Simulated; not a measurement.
# How the atoms of BeH₂ vibrate

BeH₂ in the trigonal space group P3̄m1. The arrows show how the atoms move in three of the vibrations at the zone centre; half a period later all arrows turn round. Modes computed with PBEsol by linear response.

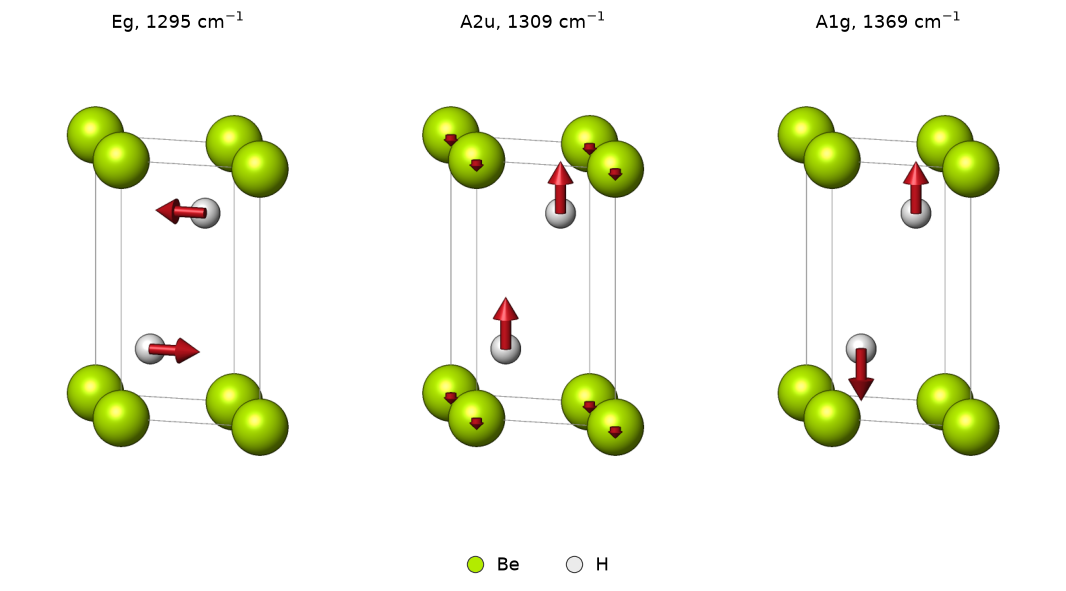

The Eg mode at 1295 cm⁻¹ is twofold, so the motion can also point elsewhere; in it only H atoms move. It absorbs no infrared light. The A2u mode at 1309 cm⁻¹: H has 82 % of the kinetic energy. It absorbs infrared light. The A1g mode at 1369 cm⁻¹: only H atoms move. It absorbs no infrared light.

The structure was drawn up for calculations; no measured crystal of this kind stands behind it.

Measured cost: 17 s on 4 threads of Arm Neoverse V2, shared host (DFPT phonons, PBEsol, BeH2, 3 atoms, k-mesh 12×12×6, cutoff 1197.3 eV).
